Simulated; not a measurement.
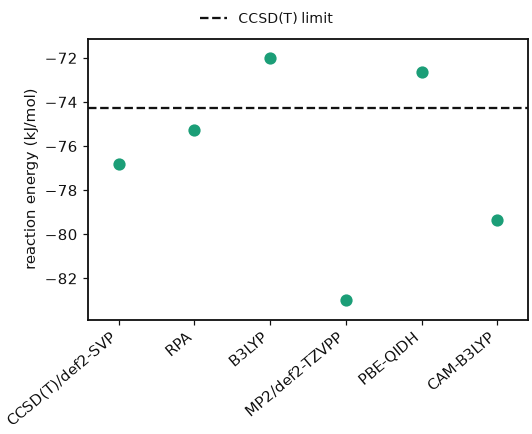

Electronic reaction energy of Si₂H₃Cl₃ (Cl[SiH2][SiH](Cl)Cl) + C₂H₇N (CCN) → C₂H₈ClNSi (CCN[SiH2]Cl) + SiH₂Cl₂ (Cl[SiH2]Cl) (SMILES in brackets) at several levels (functionals in def2-TZVPP unless a basis is named), isolated molecules at PBE0-D4 triple-zeta geometries, minima by their frequencies, no zero-point or thermal terms. The line is frozen-core CCSD(T) at the basis limit (MP2 extrapolated from triple and quadruple zeta, plus CCSD(T) less MP2 in a smaller set). RPA and PBE-QIDH hold a correlation term that converges slowly with the basis, so part of the distance to the limit is basis error. No dispersion term is added to PBE-QIDH. The distance of CCSD(T)/def2-SVP and MP2/def2-TZVPP to the limit includes basis error.

**Which level comes closest to the line (CCSD(T) limit), and which misses most?**

Closest RPA (−75.3 kJ/mol), against −74.3 kJ/mol; farthest MP2/def2-TZVPP (−83.0 kJ/mol).

**What range do the values span, the line included?**

From −83.0 kJ/mol (MP2/def2-TZVPP) to −72.0 kJ/mol (B3LYP).

Known limits of this run: one conformer of each flexible molecule.
